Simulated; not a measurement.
# Amorphous Si₇Ge₃: ring sizes

Amorphous Si₇Ge₃ at 3.16 g/cm³. 120 atoms were melted at 3500 K with Tersoff's potential (1989) and cooled to 700 K at 300 K/ps. After that the atoms were relaxed with PBE in the fixed cell.

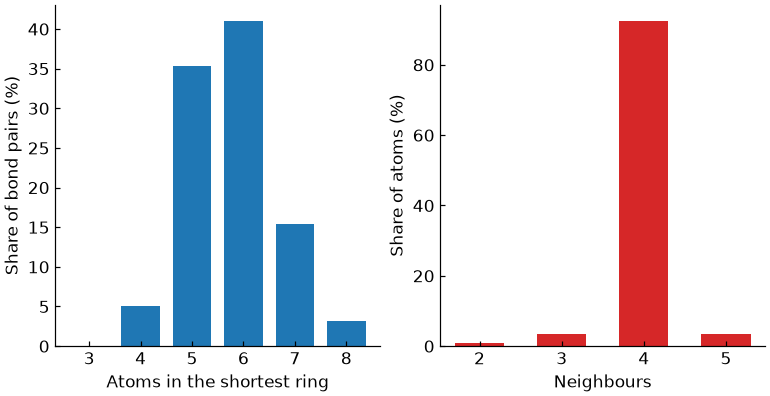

For every two bonds that meet at an atom, the left panel takes the smallest closed loop of bonds that runs through both. In crystalline silicon, germanium and diamond this is always a ring of six. Here 41 % of the pairs close in six atoms, 35 % in five and 15 % in seven. 92 % of the atoms have four neighbours, 3 % three, 3 % five and 1 % two. Odd rings can't occur in a diamond lattice, so they measure how far the network is from a crystal.

Values given without a source come from calculations.

The run (relaxation of atoms, PBE, Si7Ge3, 120 atoms, k-mesh 1×1×1, cutoff 420 eV) took 20 min on 4 threads of AMD EPYC 7B13 (Zen 3), shared host.
